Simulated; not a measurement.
**Run report: BP, single-point calculation**

System: BP (slab, 4 atoms in the cell).
Method: DFT PBE+D3(BJ), scalar-relativistic, plane waves, PAW, no spin polarisation.

Figures and captions count atoms from 1; the log counts them from 0 in places.

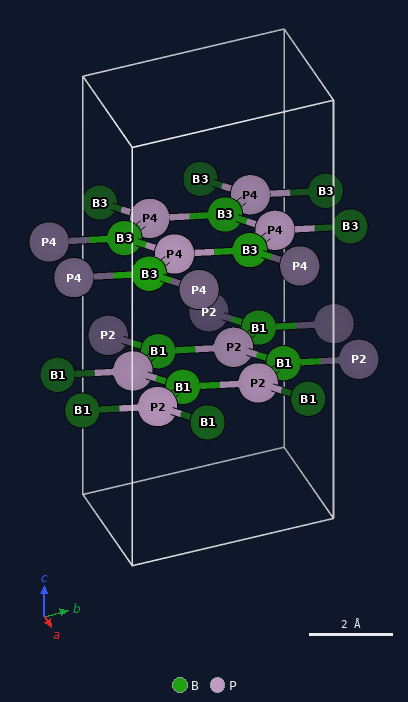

Fig. 1: The structure (ball-and-stick view of the 2 × 2 repeat of the cell, with the vacuum cut short, seen slightly off an axis; neighbours outside the cell are drawn fainter; atoms are numbered from 1 in the order of the input).

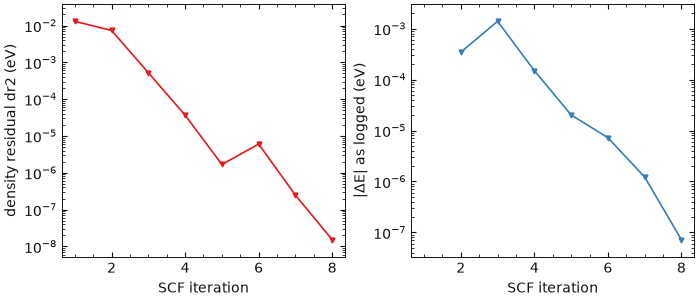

Fig. 2: Convergence of the self-consistent field: density residual dr2 and size of the energy change against the SCF iteration. The residual comes down, with one marked jump up, by a factor of about 4, at step 6.

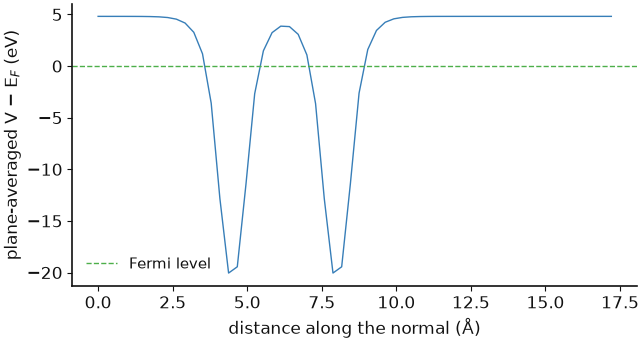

Fig. 3: Plane average of the electrostatic potential energy of an electron across the cell, from the Fermi level. The vacuum level lies 4.82 eV above the Fermi level.

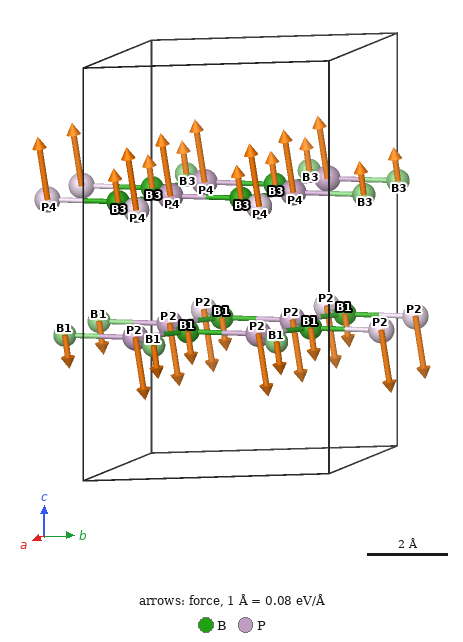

Fig. 4: Forces on the atoms as orange arrows (ball-and-stick view of the 2 × 2 repeat of the cell, with the vacuum cut short, seen slightly off an axis; neighbours outside the cell are drawn fainter; atoms are numbered from 1 in the order of the input). The largest act on P2, P4 (0.13 eV/Å); B1, B3 (0.07 eV/Å). The geometry is not a stationary point of this energy.

The input and output of the run follow.

**The input**
```yaml
crystal:
  lattice:
    - [3.2059829824, 0.0, 0.0]
    - [-1.6029914912, 2.7764627069, 0.0]
    - [0.0, 0.0, 17.5]
  atoms:
    - { symbol: B, position: [0.3333333333, 0.6666666667, 0.2571428571] }
    - { symbol: P, position: [0.6666666667, 0.3333333333, 0.2571428571] }
    - { symbol: B, position: [0.7777777778, 0.2222222222, 0.4571428571] }
    - { symbol: P, position: [0.4444444444, 0.5555555556, 0.4571428571] }
basis:
  ecutwfc: 420
kpoints:
  mp_grid: { grid: [9, 9, 1] }
hamiltonian:
  xc: pbe
  dispersion: d3bj
scf:
  occupations: { method: gaussian, width: 0.05 }
output:
  forces: true
  eigenvalues: true
efield:
  axis: 3
  dipole_correction: true
  ramp_width: 0.04
```

Command:
```bash
dft run input.yaml --threads 4 --pin off --max-ram 12288MiB --backend cpu --events-out ev --progress --plain --runs-dir out
```

**The program's output**
```
Engine: dft, aarch64-unknown-linux-gnu
Pseudopotentials: kind: paw
Pseudopotential: B, paw, valence charge 3, recommended cutoff 420 eV (normal), B.paw
Pseudopotential: P, paw, valence charge 5, recommended cutoff 420 eV (normal), P.paw
Functional definition: PBE
  parameter kappa = 0.804
  parameter beta = 0.06672455060314922
  exchange = pbe_x(kappa = kappa, mu = beta*pi^2/3)
  correlation = pbe_c(beta = beta)
Crystal: 4 atoms, lattice volume = 155.773 Å³
Basis set: ecut = 420 eV, 3119 PW (Γ), exchange–correlation on 48×48×240 points (8 copies of the dense FFT grid, shifted against one another)
Bands: 12, of which v1, the nominal top of the filled ones, is band 8 counted from 1 (7 counted from 0)
Symmetry: 2 space group operations
k-points: 25 of 81 (time reversal used)
Non-local potential: B, projectors of the file, l = 0: 2, l = 1: 2, l = 2: 1
Non-local potential: P, projectors of the file, l = 0: 2, l = 1: 2, l = 2: 2
PAW form: soft (Blöchl's): semilocal exchange-correlation on the pseudo side does not see the compensation charge
PAW one-centre angular grid: B, 110 points (default); XC on 64 Gauss nodes
PAW one-centre angular grid: P, 110 points (default); XC on 64 Gauss nodes
Initial density: superposition of atomic densities (neutral atoms: chi_scale 0, normalization atom), corrected by the library's trained network
Initial wavefunctions: pseudopotential atomic-orbital guess
Functional: x = pbe(κ = 0.804, μ = 0.2195149727645171), c = pbe(β = 0.06672455060314922)
SCF iter   1: F=—  HF=-1823.987163 eV  |F-HF|=—  |Δ(HF+E_count)|=         —  Δρ=1.75e-3  dr2=1.30e-2  ethr=1.77e-3  p=-0.000 e·Å  D=-1.56e-5 V/Å  ΔV_dip=0.00 eV  dr2_dipole=9.27e-9  V_vac-E_F(+/−)=4.54/4.54 eV  ⟨swp⟩=8.5  Hψ=2696  notcnv=0
efield: sawtooth ramp at fractional position 0.8371 (placed from the atoms, in the widest stretch of the axis that holds none; the zero of the levels goes with the place), width 0.0400; the density the first Hamiltonian is built on has a dipole p = -0.000 e·Å; the dipole correction subtracts the counter field D = -1.56e-5 V/Å, which shifts the + side's vacuum level by +0.00 eV against the − side's; the planar-averaged density in the ramp window peaks in size at 1.5e-4 e/Å³
preconditioner: auto → none  [insulator: Δε(μ)=0.877 eV  Ē_g=9.787 eV  σ=0.050 eV  W_gap=1.00  n_scr=10 (ndim 8)  ℏωp=11.9 eV  f_vac=0.553  D(μ)=0.00/eV (n_scr^D=0)  ε∞_Penn≈2.5]
SCF iter   2: F=—  HF=-1823.986818 eV  |F-HF|=—  |Δ(HF+E_count)|=   3.45e-4  Δρ=1.17e-3  dr2=7.34e-3  ethr=8.10e-5  p=0.000 e·Å  D=5.78e-5 V/Å  ΔV_dip=-0.00 eV  dr2_dipole=2.91e-8  V_vac-E_F(+/−)=4.80/4.80 eV  ⟨swp⟩=3.6  Hψ=839  notcnv=0
SCF iter   3: F=—  HF=-1823.985430 eV  |F-HF|=—  |Δ(HF+E_count)|=   1.39e-3  Δρ=4.90e-4  dr2=5.20e-4  ethr=4.59e-5  p=-0.000 e·Å  D=-1.61e-5 V/Å  ΔV_dip=0.00 eV  dr2_dipole=4.64e-9  V_vac-E_F(+/−)=4.73/4.73 eV  ⟨swp⟩=2.0  Hψ=427  notcnv=0
SCF iter   4: F=—  HF=-1823.985580 eV  |F-HF|=—  |Δ(HF+E_count)|=   1.50e-4  Δρ=1.78e-4  dr2=3.67e-5  ethr=3.25e-6  p=0.000 e·Å  D=3.97e-5 V/Å  ΔV_dip=-0.00 eV  dr2_dipole=2.11e-8  V_vac-E_F(+/−)=4.80/4.80 eV  ⟨swp⟩=2.7  Hψ=502  notcnv=0
SCF iter   5: F=—  HF=-1823.985600 eV  |F-HF|=—  |Δ(HF+E_count)|=   2.02e-5  Δρ=3.98e-5  dr2=1.68e-6  ethr=2.29e-7  p=-0.000 e·Å  D=-9.01e-5 V/Å  ΔV_dip=0.00 eV  dr2_dipole=1.09e-7  V_vac-E_F(+/−)=4.82/4.81 eV  ⟨swp⟩=2.4  Hψ=516  notcnv=0
SCF iter   6: F=—  HF=-1823.985607 eV  |F-HF|=—  |Δ(HF+E_count)|=   7.23e-6  Δρ=2.05e-5  dr2=6.02e-6  ethr=1.05e-8  p=0.000 e·Å  D=4.65e-4 V/Å  ΔV_dip=-0.01 eV  dr2_dipole=2.97e-6  V_vac-E_F(+/−)=4.81/4.82 eV  ⟨swp⟩=2.4  Hψ=534  notcnv=0
SCF iter   7: F=—  HF=-1823.985606 eV  |F-HF|=—  |Δ(HF+E_count)|=   1.22e-6  Δρ=1.01e-5  dr2=2.46e-7  ethr=1.05e-8  p=-0.000 e·Å  D=-2.40e-5 V/Å  ΔV_dip=0.00 eV  dr2_dipole=9.72e-9  V_vac-E_F(+/−)=4.82/4.82 eV  ⟨swp⟩=2.0  Hψ=415  notcnv=0
SCF iter   8: F=-1823.985606 eV  HF=-1823.985606 eV  |F-HF|=2.63e-8  |Δ(HF+E_count)|=   7.19e-8  Δρ=2.68e-6  dr2=1.52e-8  ethr=6.25e-10  p=0.000 e·Å  D=6.88e-7 V/Å  ΔV_dip=-0.00 eV  dr2_dipole=4.63e-14  V_vac-E_F(+/−)=4.82/4.82 eV  ⟨swp⟩=7.9  Hψ=1723  notcnv=0
SCF 1 converged in 8 iterations: F = -1823.985606 eV  dr2 = 1.52e-8
  greatest PAW one-centre occupation: 0.776 electrons in one spin orbital (limit 2), on the P atom at site 1 (counted from 0), in its partial waves of l = 0
SCF converged after 8 iterations
Free energy (F): -1823.985606 eV
Harris-Foulkes:  -1823.985606 eV  (|F-HF|=2.63e-8)
Internal energy: -1823.985606 eV  (E = F + TS)
E sigma→0 (E₀):  -1823.985606 eV
Fermi energy:    -0.553176 eV
Dipole field:    D = 0.000000 V/Å  (p = 0.000000 e·Å, saw-weighted, corrected)
Work function:   Φ+ = 4.8168 eV   Φ− = 4.8168 eV
Levels:          The Fermi level and band energies are counted from a zero that moves with the ramp; work functions are not
--- Per-component energies (eV) ---
  E_band       = -111.472874
  E_kinetic    = 238.073910
  E_local      = -3361.069668  (includes V_loc(G=0)·N_el)
  E_nonlocal   = 92.040183
  E_hartree    = 1568.337075
  E_xc         = -186.496046
  E_vxc        = -196.509997  (∫ρ·V_xc dr)
  E_paw        = -1296.223263  (= ΣΔE_a)
  E_vpaw       = -20.678610  (= ΣTr[D̂ρ^β])
  E_aug_tail   = 0.000001  (compensation charges beyond the density's cutoff)
  E_efield     = 0.000000  (sawtooth field / dipole correction)
  E_vefield    = 0.000000  (∫n·V_field dr)
  E_ewald      = 1122.079749
  E_disp       = -0.727546  (pairwise vdW)
  E_smearing   = -0.000000  (= −TS)
  E_closure    = -0.000000  (closes the sum)
  Σ components = -1823.985606   (vs F -1823.985606, Δ=0.00e0)
--- Forces (eV/Å), atoms counted from 1 ---
  atom   1  B     -0.01109497     0.00640568    -0.06957689
  atom   2  P     -0.02404769     0.01388394    -0.13025091
  atom   3  B      0.01109293    -0.00640451     0.06957209
  atom   4  P      0.02404817    -0.01388422     0.13024997
  max |Σ_I F_I| component: 5.75e-6 eV/Å
--- Band table (eV; the first three rows and the last of 25) ---
  k-point 0: bands = ["-14.7974", "-14.5162", "-5.8309", "-4.3172", "-2.6226", "-2.6030", "-2.5712", "-2.5523", "2.9262", "3.6509", "3.7142", "3.7255"]
  k-point 1: bands = ["-14.6081", "-14.3292", "-5.6239", "-4.1182", "-3.5467", "-3.4420", "-2.9560", "-2.9095", "3.0887", "3.3609", "3.4888", "3.9876"]
  k-point 2: bands = ["-14.0498", "-13.7781", "-5.4731", "-5.3197", "-5.0082", "-3.6468", "-3.5944", "-3.5249", "2.6890", "2.8296", "3.8876", "4.2555"]
  k-point 24: bands = ["-12.1386", "-11.9936", "-9.0555", "-8.9296", "-4.5995", "-4.4851", "-2.7811", "-1.8112", "0.3995", "1.4289", "1.8067", "2.1396"]
```

**Summary**

- outcome: converged
- electrons treated: 16
- free energy: −1823.9856 eV
- work function, top face: 4.82 eV
- work function, bottom face: 4.82 eV
- Fermi energy: −0.553 eV
- gap on the k-point mesh: 0.87 eV
- work function (upper face): 4.82 eV
- largest force (length of the vector): 0.133 eV/Å
- hardware: 4 threads of Arm Neoverse V1, 24 GiB of memory available, shared host
- wall time: 1.9 s (CPU time 7.1 s)
- peak memory: 0.39 GiB
